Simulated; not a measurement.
# KH5: one candidate of a structure search

Where does this trial cell of KH5 go when cell and atoms are let free?

Program: an electronic-structure code. Level of theory: DFT PBE, scalar-relativistic, plane waves, PAW. These are calculated values, not measurements.

2 further runs of the same task are left out: 1 that didn't finish, 1 set aside as unsound or not needed.

## Step 1: Starting point

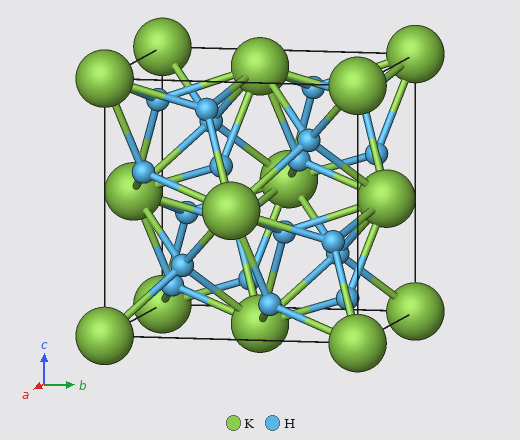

The starting structure, seen slightly off an axis (potassium green, hydrogen blue). Atoms on the faces are drawn again on the opposite ones. The cell drawn here is the conventional one.

As a file:

```
K H
1.0
     0.00000    3.31863    3.31863
     3.31863    0.00000    3.31863
     3.31863    3.31863    0.00000
K H
1 5
Direct
  0.00000 0.00000 0.00000
  0.25000 0.25000 0.25000
  0.12500 0.62500 0.62500
  0.62500 0.62500 0.62500
  0.62500 0.12500 0.62500
  0.62500 0.62500 0.12500
```

A structure generator made this guess: species swapped into a database cell of HoCu5 (F-43m, No. 216), with K on the Ho sites and H on the Cu sites. Lengths come from tabulated atomic sizes and are only a guess.

## Step 2: A first look at the guess

The input, input.yaml:

```yaml
crystal:
  lattice:
    - [0.0, 3.31862517, 3.31862517]
    - [3.31862517, 0.0, 3.31862517]
    - [3.31862517, 3.31862517, 0.0]
  atoms:
    - { symbol: K, position: [0.0, 0.0, 0.0] }
    - { symbol: H, position: [0.25, 0.25, 0.25] }
    - { symbol: H, position: [0.125, 0.625, 0.625] }
    - { symbol: H, position: [0.625, 0.625, 0.625] }
    - { symbol: H, position: [0.625, 0.125, 0.625] }
    - { symbol: H, position: [0.625, 0.625, 0.125] }
basis:
  ecutwfc: 420
kpoints:
  mp_grid: { grid: [4, 4, 4] }
hamiltonian:
  xc: pbe
scf:
  occupations: { method: gaussian, width: 0.1 }
  lower_state_search: "off"
output:
  forces: true
  stress: true
  eigenvalues: true
```

Started as:

```
$ dft run input.yaml --threads 1 --pin off --max-ram 2048MiB --backend cpu --events-out ev --progress --plain --runs-dir out
```

Output, cut to the lines that bear on the results:

```text
Warning: RAYON_NUM_THREADS=1 ignored (pool sized by the plan → 1); use --threads N
[...]
Pseudopotentials: kind: paw
Pseudopotential: K, paw, valence charge 9, recommended cutoff 420 eV (normal), K.paw
Pseudopotential: H, paw, valence charge 1, recommended cutoff 420 eV (normal), H.paw
Functional definition: PBE
[...]
Crystal: 6 atoms, lattice volume = 73.098 Å³
Basis set: ecut = 420 eV, 1459 PW (Γ), exchange–correlation on 64×64×64 points (8 copies of the dense FFT grid, shifted against one another)
Bands: 13, of which v1, the nominal top of the filled ones, is band 7 counted from 1 (6 counted from 0)
Symmetry: 24 space group operations
Space group: F-43m (ITA 216), of the structure as read, at distance tolerance 4.2e-5 Å
[...]
Fermi energy:    0.295800 eV
[...]
--- Forces (eV/Å), atoms counted from 1 ---
  atom   1  K     -0.00000000     0.00000000     0.00000000
  atom   2  H     -0.00000000     0.00000000    -0.00000000
  atom   3  H     -0.02098673     0.02098673     0.02098673
  atom   4  H     -0.02098673    -0.02098673    -0.02098673
  atom   5  H      0.02098673    -0.02098673     0.02098673
  atom   6  H      0.02098673     0.02098673    -0.02098673
[...]
--- Stress (GPa, compression-positive) ---
       -5.788311      -0.000000       0.000000
       -0.000000      -5.788311      -0.000000
        0.000000      -0.000000      -5.788311
  P = ⅓ Tr σ = -5.7883 GPa (-57.883 kbar)
--- Band table (eV; the first three rows and the last of 8) ---
  k-point 0: bands = ["-28.4980", "-12.0014", "-12.0014", "-12.0014", "-5.3276", "0.5671", "0.6226", "0.6226", "0.6226", "6.6926", "6.6926", "6.6926", "7.7318"]
[...]
```

Wall time 1.5 s (1 thread of Arm Neoverse N1, shared host); peak memory 0.27 GiB.

Read-out: pressure -5.8 GPa, largest force 0.04 eV/Å, gap on this mesh none (metal). A guess like this is first relaxed loosely on the coarse mesh.

## Step 3: A loose first relaxation

Changes to input.yaml since step 2:

```diff
@@ -25 +25,6 @@
   eigenvalues: true
+relax:
+  adjacent_minimum: "off"
+  f_tol: 0.04
+  max_steps: 70
+  cell: { stress_tol: 0.4 }
```

Started as:

```
$ dft run input.yaml --threads 1 --pin off --max-ram 2048MiB --backend cpu --events-out ev --progress --plain --runs-dir out
```

Output:

```text
Warning: RAYON_NUM_THREADS=1 ignored (pool sized by the plan → 1); use --threads N
Engine: dft, aarch64-unknown-linux-gnu
[... 4 set-up lines as earlier in the session ...]
  parameter kappa = 0.804
  parameter beta = 0.06672455060314922
  exchange = pbe_x(kappa = kappa, mu = beta*pi^2/3)
  correlation = pbe_c(beta = beta)
Crystal: 6 atoms, lattice volume = 73.098 Å³
Basis set: ecut = 420 eV, 1459 PW (Γ), exchange–correlation on 64×64×64 points (8 copies of the dense FFT grid, shifted against one another)
Bands: 13, of which v1, the nominal top of the filled ones, is band 7 counted from 1 (6 counted from 0)
[... 2 set-up lines as earlier in the session ...]
k-points: 8 of 64 (time reversal used)
Non-local potential: K, projectors of the file, l = 0: 3, l = 1: 2, l = 2: 2
Non-local potential: H, projectors of the file, l = 0: 2, l = 1: 1
PAW form: soft (Blöchl's): semilocal exchange-correlation on the pseudo side does not see the compensation charge
PAW one-centre angular grid: K, 110 points (default); XC on 64 Gauss nodes
PAW one-centre angular grid: H, 110 points (default); XC on 64 Gauss nodes
Initial density: superposition of atomic densities (neutral atoms: chi_scale 0, normalization atom), corrected by the library's trained network
Initial wavefunctions: pseudopotential atomic-orbital guess
Functional: x = pbe(κ = 0.804, μ = 0.2195149727645171), c = pbe(β = 0.06672455060314922)
SCF iter   1: F=—  HF=-1609.292277 eV  |F-HF|=—  |Δ(HF+E_count)|=         —  Δρ=5.76e-3  dr2=4.63e-2  ethr=1.77e-3  ⟨swp⟩=5.2  Hψ=632  notcnv=0
preconditioner: auto → none  [insulator: Δε(μ)=0.375 eV  Ē_g=12.698 eV  σ=0.100 eV  W_gap=0.83  n_scr=14 (ndim 8)  ℏωp=15.0 eV  f_vac=0.000  D(μ)=5.50/eV (n_scr^D=58)  ε∞_Penn≈2.4]
SCF iter   2: F=—  HF=-1609.288245 eV  |F-HF|=—  |Δ(HF+E_count)|=   4.03e-3  Δρ=1.87e-3  dr2=3.14e-3  ethr=3.31e-4  ⟨swp⟩=1.0  Hψ=168  notcnv=0
SCF iter   3: F=—  HF=-1609.289151 eV  |F-HF|=—  |Δ(HF+E_count)|=   9.06e-4  Δρ=5.89e-4  dr2=1.55e-4  ethr=2.24e-5  ⟨swp⟩=1.0  Hψ=101  notcnv=0
SCF iter   4: F=—  HF=-1609.289372 eV  |F-HF|=—  |Δ(HF+E_count)|=   2.20e-4  Δρ=1.38e-4  dr2=9.77e-6  ethr=1.11e-6  ⟨swp⟩=2.4  Hψ=143  notcnv=0
SCF iter   5: F=—  HF=-1609.289373 eV  |F-HF|=—  |Δ(HF+E_count)|=   1.65e-6  Δρ=2.72e-5  dr2=3.42e-7  ethr=6.98e-8  ⟨swp⟩=2.2  Hψ=146  notcnv=0
SCF iter   6: F=-1609.289374 eV  HF=-1609.289374 eV  |F-HF|=1.73e-8  |Δ(HF+E_count)|=   9.05e-7  Δρ=5.26e-6  dr2=2.19e-8  ethr=7.14e-10  ⟨swp⟩=5.9  Hψ=493  notcnv=0
SCF 1 converged in 6 iterations: F = -1609.289374 eV  dr2 = 2.19e-8
relax step   1: F+E_penalty+E_count = -1609.28937430 eV  Δ(F+E_penalty+E_count) = +0.000e0 eV  max|allowed force component| = 2.099e-2 eV/Å  Δτ_max = 0.0000 Å  P = -5.788 GPa  Ω = 73.098 Å³  (6 SCF iters, dr2 threshold 1.00e-7 eV, accepted)
Crystal: 6 atoms, lattice volume = 62.920 Å³
Basis set: ecut = 420 eV, 1243 PW (Γ), exchange–correlation on 64×64×64 points (8 copies of the dense FFT grid, shifted against one another)
Initial density: handed on by an earlier stage of this run
Initial wavefunctions: those handed on with the density
iter 1 solved again at ethr=1.30e-4 eV; its pass at ethr=3.10e-3 eV (dr2=1.82e-2 eV) is discarded
SCF iter   1: F=—  HF=-1609.632091 eV  |F-HF|=—  |Δ(HF+E_count)|=         —  Δρ=4.35e-3  dr2=1.83e-2  ethr=1.30e-4  ⟨swp⟩=1.0  Hψ=737  notcnv=0
preconditioner: auto → none  [insulator: Δε(μ)=0.419 eV  Ē_g=13.055 eV  σ=0.100 eV  W_gap=0.67  n_scr=14 (ndim 8)  ℏωp=16.2 eV  f_vac=0.000  D(μ)=5.12/eV (n_scr^D=58)  ε∞_Penn≈2.5]
SCF iter   2: F=—  HF=-1609.628693 eV  |F-HF|=—  |Δ(HF+E_count)|=   3.40e-3  Δρ=1.52e-3  dr2=1.55e-3  ethr=1.30e-4  ⟨swp⟩=1.2  Hψ=106  notcnv=0
SCF iter   3: F=—  HF=-1609.628480 eV  |F-HF|=—  |Δ(HF+E_count)|=   2.13e-4  Δρ=3.96e-4  dr2=5.44e-5  ethr=1.11e-5  ⟨swp⟩=1.2  Hψ=106  notcnv=0
SCF iter   4: F=—  HF=-1609.628514 eV  |F-HF|=—  |Δ(HF+E_count)|=   3.32e-5  Δρ=3.73e-5  dr2=4.74e-7  ethr=3.89e-7  ⟨swp⟩=2.0  Hψ=112  notcnv=0
iter 5 did not close the SCF: its close was put off for the readings that it lacked (scf_convergence_deferred on its scf_iter line)
SCF iter   5: F=-1609.628514 eV  HF=-1609.628514 eV  |F-HF|=5.99e-10  |Δ(HF+E_count)|=   5.50e-7  Δρ=1.03e-5  dr2=4.50e-8  ethr=3.38e-9  ⟨swp⟩=2.0  Hψ=158  notcnv=0
SCF iter   6: F=-1609.628514 eV  HF=-1609.628514 eV  |F-HF|=3.39e-10  |Δ(HF+E_count)|=   1.42e-8  Δρ=2.29e-6  dr2=2.06e-9  ethr=3.21e-10  ⟨swp⟩=1.2  Hψ=293  notcnv=0
SCF 2 converged in 6 iterations: F = -1609.628514 eV  dr2 = 2.06e-9
relax step   2: F+E_penalty+E_count = -1609.62851418 eV  Δ(F+E_penalty+E_count) = -3.391e-1 eV  max|allowed force component| = 4.127e-2 eV/Å  Δτ_max = 0.0100 Å  P = -4.360 GPa  Ω = 62.920 Å³  energy of the carried Pulay correction = +7.088e-3 eV  (6 SCF iters, dr2 threshold 6.00e-7 eV, accepted)
Crystal: 6 atoms, lattice volume = 53.735 Å³
Basis set: ecut = 420 eV, 1067 PW (Γ), exchange–correlation on 64×64×64 points (8 copies of the dense FFT grid, shifted against one another)
iter 1 solved again at ethr=1.32e-4 eV; its pass at ethr=3.10e-3 eV (dr2=1.84e-2 eV) is discarded
SCF iter   1: F=—  HF=-1609.840015 eV  |F-HF|=—  |Δ(HF+E_count)|=         —  Δρ=5.11e-3  dr2=1.85e-2  ethr=1.32e-4  ⟨swp⟩=1.0  Hψ=729  notcnv=0
preconditioner: auto → Kerker (q_TF=auto, 2.180 Å⁻¹)  [metal: Δε(μ)=0.068 eV  Ē_g=13.448 eV  σ=0.100 eV  W_gap=0.35  n_scr=14 (ndim 8)  ℏωp=17.5 eV  f_vac=0.000  D(μ)=3.91/eV (n_scr^D=50)]
SCF iter   2: F=—  HF=-1609.837387 eV  |F-HF|=—  |Δ(HF+E_count)|=   2.63e-3  Δρ=2.88e-3  dr2=6.04e-3  ethr=1.32e-4  ⟨swp⟩=1.0  Hψ=104  notcnv=0
SCF iter   3: F=—  HF=-1609.836133 eV  |F-HF|=—  |Δ(HF+E_count)|=   1.25e-3  Δρ=2.09e-4  dr2=1.63e-5  ethr=4.31e-5  ⟨swp⟩=1.6  Hψ=109  notcnv=0
SCF iter   4: F=—  HF=-1609.836142 eV  |F-HF|=—  |Δ(HF+E_count)|=   8.84e-6  Δρ=3.84e-5  dr2=1.30e-6  ethr=1.16e-7  ⟨swp⟩=2.0  Hψ=127  notcnv=0
iter 5 did not close the SCF: its close was put off for the readings that it lacked (scf_convergence_deferred on its scf_iter line)
SCF iter   5: F=-1609.836142 eV  HF=-1609.836142 eV  |F-HF|=1.82e-8  |Δ(HF+E_count)|=   5.17e-8  Δρ=1.01e-5  dr2=4.64e-8  ethr=9.27e-9  ⟨swp⟩=2.4  Hψ=145  notcnv=0
SCF iter   6: F=-1609.836142 eV  HF=-1609.836142 eV  |F-HF|=7.90e-10  |Δ(HF+E_count)|=   2.39e-8  Δρ=1.80e-6  dr2=1.11e-9  ethr=3.32e-10  ⟨swp⟩=2.0  Hψ=295  notcnv=0
the search or the solves at the SCF's close seem to have found levels that the self-consistency loop had missed (the run counts 1). By its estimate they hold under 1e-12 electrons; where the run keeps them, the occupations were computed again with them
SCF 3 converged in 6 iterations: F = -1609.836142 eV  dr2 = 1.11e-9
relax step   3: F+E_penalty+E_count = -1609.83614157 eV  Δ(F+E_penalty+E_count) = -2.076e-1 eV  max|allowed force component| = 9.045e-2 eV/Å  Δτ_max = 0.0650 Å  P = -1.192 GPa  Ω = 53.735 Å³  energy of the carried Pulay correction = +1.446e-2 eV  (6 SCF iters, dr2 threshold 6.00e-7 eV, accepted)
[... 12 lines left out ...]
relax step   4: F+E_penalty+E_count = -1609.98640434 eV  Δ(F+E_penalty+E_count) = -1.503e-1 eV  max|allowed force component| = 1.321e-1 eV/Å  Δτ_max = 0.1952 Å  P = +1.949 GPa  Ω = 49.635 Å³  energy of the carried Pulay correction = +1.812e-2 eV  (6 SCF iters, dr2 threshold 6.00e-7 eV, accepted)
[... 11 lines left out ...]
relax step   5: F+E_penalty+E_count = -1610.06128804 eV  Δ(F+E_penalty+E_count) = -7.488e-2 eV  max|allowed force component| = 1.062e-1 eV/Å  Δτ_max = 0.1955 Å  P = +4.030 GPa  Ω = 50.103 Å³  energy of the carried Pulay correction = +1.769e-2 eV  (6 SCF iters, dr2 threshold 6.00e-7 eV, accepted)
[... 12 lines left out ...]
relax step   6: F+E_penalty+E_count = -1610.11162083 eV  Δ(F+E_penalty+E_count) = -5.033e-2 eV  max|allowed force component| = 5.386e-2 eV/Å  Δτ_max = 0.0040 Å  P = -1.281 GPa  Ω = 58.980 Å³  energy of the carried Pulay correction = +1.013e-2 eV  (6 SCF iters, dr2 threshold 6.00e-7 eV, accepted)
[... 12 lines left out ...]
relax step   7: F+E_penalty+E_count = -1610.12344125 eV  Δ(F+E_penalty+E_count) = -1.182e-2 eV  max|allowed force component| = 2.398e-2 eV/Å  Δτ_max = 0.0237 Å  P = -0.172 GPa  Ω = 57.272 Å³  energy of the carried Pulay correction = +1.150e-2 eV  (6 SCF iters, dr2 threshold 6.00e-7 eV, accepted)
[... 11 lines left out ...]
relax step   8: F+E_penalty+E_count = -1610.12423436 eV  Δ(F+E_penalty+E_count) = -7.931e-4 eV  max|allowed force component| = 2.169e-2 eV/Å  Δτ_max = 0.0365 Å  P = +0.386 GPa  Ω = 54.980 Å³  energy of the carried Pulay correction = +1.340e-2 eV  (6 SCF iters, accepted)
Basis set: ecut = 420 eV, 1067 PW (Γ), exchange–correlation on 60×60×60 points (8 copies of the dense FFT grid, shifted against one another)
Initial wavefunctions: pseudopotential atomic-orbital guess (no wavefunctions were taken with the density)
iter 1 solved again at ethr=1.42e-7 eV; its pass at ethr=3.10e-3 eV (dr2=1.98e-5 eV) is discarded
SCF iter   1: F=—  HF=-1610.116151 eV  |F-HF|=—  |Δ(HF+E_count)|=         —  Δρ=5.00e-4  dr2=1.34e-5  ethr=1.42e-7  ⟨swp⟩=2.4  Hψ=869  notcnv=0
preconditioner: auto → none  [insulator: Δε(μ)=0.188 eV  Ē_g=13.790 eV  σ=0.100 eV  W_gap=0.51  n_scr=14 (ndim 8)  ℏωp=17.3 eV  f_vac=0.000  D(μ)=3.79/eV (n_scr^D=50)  ε∞_Penn≈2.6]
SCF iter   2: F=—  HF=-1610.116265 eV  |F-HF|=—  |Δ(HF+E_count)|=   1.14e-4  Δρ=2.53e-4  dr2=3.20e-6  ethr=9.56e-8  ⟨swp⟩=2.0  Hψ=128  notcnv=0
SCF iter   3: F=—  HF=-1610.116304 eV  |F-HF|=—  |Δ(HF+E_count)|=   3.92e-5  Δρ=1.17e-5  dr2=2.90e-8  ethr=2.29e-8  ⟨swp⟩=2.0  Hψ=129  notcnv=0
iter 4 did not close the SCF: its close was put off for the readings that it lacked (scf_convergence_deferred on its scf_iter line)
SCF iter   4: F=-1610.116305 eV  HF=-1610.116305 eV  |F-HF|=2.10e-9  |Δ(HF+E_count)|=   4.97e-8  Δρ=1.57e-6  dr2=2.81e-10  ethr=2.07e-10  ⟨swp⟩=2.0  Hψ=162  notcnv=0
iter 5 did not close the SCF: its close was put off for the readings that it lacked (scf_convergence_deferred on its scf_iter line)
SCF iter   5: F=-1610.116305 eV  HF=-1610.116305 eV  |F-HF|=1.10e-10  |Δ(HF+E_count)|=   2.15e-9  Δρ=3.18e-7  dr2=1.13e-11  ethr=2.01e-12  ⟨swp⟩=2.2  Hψ=158  notcnv=0
SCF iter   6: F=-1610.116305 eV  HF=-1610.116305 eV  |F-HF|=1.82e-12  |Δ(HF+E_count)|=  1.16e-10  Δρ=3.38e-8  dr2=2.07e-13  ethr=1.00e-12  ⟨swp⟩=1.0  Hψ=268  notcnv=0
SCF 9 converged in 6 iterations: F = -1610.116305 eV  dr2 = 2.07e-13
relax step   9: F+E_penalty+E_count = -1610.11630453 eV  Δ(F+E_penalty+E_count) = +7.930e-3 eV  max|allowed force component| = 2.025e-2 eV/Å  Δτ_max = 0.0000 Å  P = +0.278 GPa  Ω = 54.980 Å³  stress off target by 2.78e-1 GPa  SCF on the basis re-selected at this cell (its energy is not comparable with the rows above)  (6 SCF iters)
basis re-selected at this cell: Δ(F+E_penalty+E_count) = +7.930e-3 eV, ΔP = -0.108 GPa vs the last step (what re-selecting the basis moved, of the pressure what is left beyond the Pulay correction that the steps carried, after the strain that the cell walked since its last selection, with what the two solves' SCF thresholds leave and, on support functions, any second-order correction that the steps lacked; it is no measure of the basis error at this ecutwfc). The dense FFT grid was sized anew with the basis: this SCF ran on 30×30×30 points, the steps before it on 32×32×32, so part of this shift can come from that change (see relax.cell in the input reference). This SCF's stress stands 2.78e-1 GPa from its target on what of the cell is left free (relax.cell.stress_tol is 4.00e-1 GPa) and its largest allowed force component is 2.03e-2 eV/Å (relax.f_tol is 4.00e-2 eV/Å): within both
SCF converged after 6 iterations
Free energy (F): -1610.116305 eV
Harris-Foulkes:  -1610.116305 eV  (|F-HF|=1.82e-12)
Internal energy: -1610.097333 eV  (E = F + TS)
E sigma→0 (E₀):  -1610.106819 eV
Entropy (-TS):   -0.018972 eV (-3.162 meV/atom)
Fermi energy:    2.690881 eV
--- Per-component energies (eV) ---
  E_band       = -120.583954
  E_kinetic    = 314.090633
  E_local      = -612.583735  (includes V_loc(G=0)·N_el)
  E_nonlocal   = 18.818426
  E_hartree    = 204.011908
  E_xc         = -175.777207
  E_vxc        = -217.589379  (∫ρ·V_xc dr)
  E_paw        = -783.813695  (= ΣΔE_a)
  E_vpaw       = -31.339133  (= ΣTr[D̂ρ^β])
  E_aug_tail   = -0.004581  (compensation charges beyond the density's cutoff)
  E_ewald      = -574.839082
  E_smearing   = -0.018972  (= −TS)
  E_closure    = -0.000000  (closes the sum)
  Σ components = -1610.116305   (vs F -1610.116305, Δ=0.00e0)
--- Forces (eV/Å), atoms counted from 1 ---
  atom   1  K      0.00000000     0.00000000     0.00000000
  atom   2  H     -0.00000000     0.00000000     0.00000000
  atom   3  H     -0.02025301     0.02025301     0.02025301
  atom   4  H     -0.02025301    -0.02025301    -0.02025301
  atom   5  H      0.02025301    -0.02025301     0.02025301
  atom   6  H      0.02025301     0.02025301    -0.02025301
  max |Σ_I F_I| component: 1.39e-17 eV/Å
--- Stress (GPa, compression-positive) ---
        0.277893       0.000000       0.000000
        0.000000       0.277893       0.000000
        0.000000       0.000000       0.277893
  P = ⅓ Tr σ = 0.2779 GPa (2.779 kbar)
--- Band table (eV; the first three rows and the last of 8) ---
  k-point 0: bands = ["-26.4511", "-9.9452", "-9.9452", "-9.9452", "-6.5559", "2.2179", "3.4468", "3.4468", "3.4468", "8.3312", "8.3312", "8.3312", "8.8305"]
  k-point 1: bands = ["-26.4396", "-10.2090", "-9.9581", "-9.9581", "-5.9362", "0.7798", "2.9528", "3.0415", "3.0415", "8.9232", "8.9232", "9.6611", "11.3674"]
  k-point 2: bands = ["-26.4281", "-10.4243", "-9.9708", "-9.9708", "-5.2561", "-0.5127", "2.6926", "2.6926", "2.8669", "10.5711", "10.5711", "10.5997", "11.6169"]
  k-point 7: bands = ["-26.4209", "-10.1602", "-10.1507", "-10.1027", "-5.4324", "0.3837", "1.0733", "2.2603", "4.1785", "9.7837", "10.6115", "11.3609", "12.1288"]
--- Relaxed structure (8 steps of the walk, 8 accepted, 1 SCFs on fresh bases) ---
  F+E_penalty+E_count = -1610.11630453 eV   max|allowed force component| = 2.025e-2 eV/Å   (the final SCF, on the basis selected at the relaxed cell)
  cell:  # Å, volume = 54.9795 Å³
    - [9.856360276132405e-34, 3.0180307317055166, 3.018030731705516]
    - [3.018030731705516, -4.776911280839608e-34, 3.018030731705516]
    - [3.018030731705516, 3.0180307317055166, -6.512522379544671e-34]
  atoms:
    - { symbol: K, position: [-9.8010662573757e-20, -1.2087981717430197e-18, -3.5937242943711476e-19] }
    - { symbol: H, position: [0.25, 0.25, 0.25] }
    - { symbol: H, position: [0.2421332041771001, 0.5859555986076332, 0.5859555986076332] }
    - { symbol: H, position: [0.5859555986076332, 0.5859555986076332, 0.5859555986076332] }
    - { symbol: H, position: [0.5859555986076332, 0.24213320417710005, 0.5859555986076332] }
    - { symbol: H, position: [0.5859555986076332, 0.5859555986076332, 0.24213320417710005] }
```

Wall time 14 s (1 thread of Arm Neoverse N1, shared host); peak memory 0.29 GiB.

The steps of the relaxation:

```
step  E - E(step 1) (eV/cell)  largest force component (eV/Å)  pressure (GPa)  volume (Å³)
   1                   0.0000                          0.0210           -5.79        73.10
   2                  -0.3391                          0.0413           -4.36        62.92
   3                  -0.5468                          0.0904           -1.19        53.73
   4                  -0.6970                          0.1321            1.95        49.63
   5                  -0.7719                          0.1062            4.03        50.10
   6                  -0.8222                          0.0539           -1.28        58.98
   7                  -0.8341                          0.0240           -0.17        57.27
   8                  -0.8349                          0.0217            0.39        54.98
   9                  -0.8269                          0.0203            0.28        54.98
```

Step 1 is the start. Step 9 repeats the geometry before it on a plane-wave basis chosen anew for that cell, so its energy need not be comparable with the rows above.

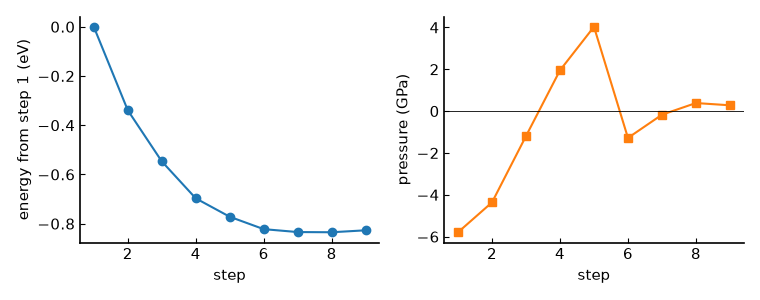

Energy and pressure along the relaxation.

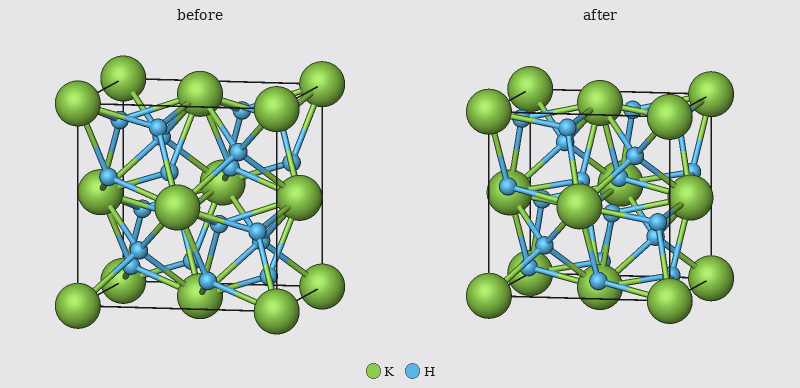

Before and after, at one scale.

Lengths and angles in the start's conventional setting:

|  | before | after | change |
| --- | --- | --- | --- |
| a (Å) | 6.637 | 6.036 | -9.1 % |
| b (Å) | 6.637 | 6.036 | -9.1 % |
| c (Å) | 6.637 | 6.036 | -9.1 % |
| volume (Å³/atom) | 12.18 | 9.16 | -24.8 % |
| shortest distance (Å) | 2.347 | 1.467 | -37.5 % |
| space group (0.01 Å) | F-43m | F-43m | same |

The run keeps the 24 symmetry operations of the start, so it could not have lowered the symmetry.

## Step 4: Another rough relaxation

The end of the coarse run is made exact in the group found at a tolerance of 0.06 Å and reduced to its primitive cell.

The input, input.yaml:

```yaml
crystal:
  lattice:
    - [0.0, 3.0180307317, 3.0180307317]
    - [3.0180307317, 0.0, 3.0180307317]
    - [3.0180307317, 3.0180307317, 0.0]
  atoms:
    - { symbol: K, position: [0.0, 0.0, 0.0] }
    - { symbol: H, position: [0.75, 0.75, 0.75] }
    - { symbol: H, position: [0.4140444014, 0.4140444014, 0.7578667958] }
    - { symbol: H, position: [0.4140444014, 0.7578667958, 0.4140444014] }
    - { symbol: H, position: [0.7578667958, 0.4140444014, 0.4140444014] }
    - { symbol: H, position: [0.4140444014, 0.4140444014, 0.4140444014] }
basis:
  ecutwfc: 420
kpoints:
  mp_grid: { grid: [6, 6, 6] }
hamiltonian:
  xc: pbe
scf:
  occupations: { method: gaussian, width: 0.1 }
  lower_state_search: "off"
output:
  forces: true
  stress: true
  eigenvalues: true
relax:
  adjacent_minimum: "off"
  f_tol: 0.04
  max_steps: 70
  cell: { stress_tol: 0.4 }
```

Started as:

```
$ dft run input.yaml --threads 1 --pin off --max-ram 2048MiB --backend cpu --events-out ev --progress --plain --runs-dir out
```

Output, cut to the lines that bear on the results:

```text
[...]
relax step   3: F+E_penalty+E_count = -1610.16226375 eV  Δ(F+E_penalty+E_count) = -1.345e-3 eV  max|allowed force component| = 2.209e-4 eV/Å  Δτ_max = 0.0000 Å  P = +0.062 GPa  Ω = 56.368 Å³  stress off target by 6.25e-2 GPa  SCF on the basis re-selected at this cell (its energy is not [...]
SCF converged after 7 iterations
Free energy (F): -1610.162264 eV
[...]
E sigma→0 (E₀):  -1610.158245 eV
[...]
  atoms:
    - { symbol: K, position: [4.333342374871281e-34, 9.579775854920146e-20, -9.579775854920232e-20] }
    - { symbol: H, position: [0.75, 0.75, 0.75] }
    - { symbol: H, position: [0.4159760955981646, 0.4159760955981646, 0.7520717132055059] }
    - { symbol: H, position: [0.4159760955981646, 0.7520717132055059, 0.4159760955981646] }
    - { symbol: H, position: [0.7520717132055059, 0.4159760955981646, 0.4159760955981646] }
    - { symbol: H, position: [0.4159760955981646, 0.4159760955981646, 0.4159760955981646] }
```

Run time: 6.5 s. Hardware: 1 thread of Arm Neoverse N1, shared host; peak memory 0.29 GiB.

[end of part 1 of 4]
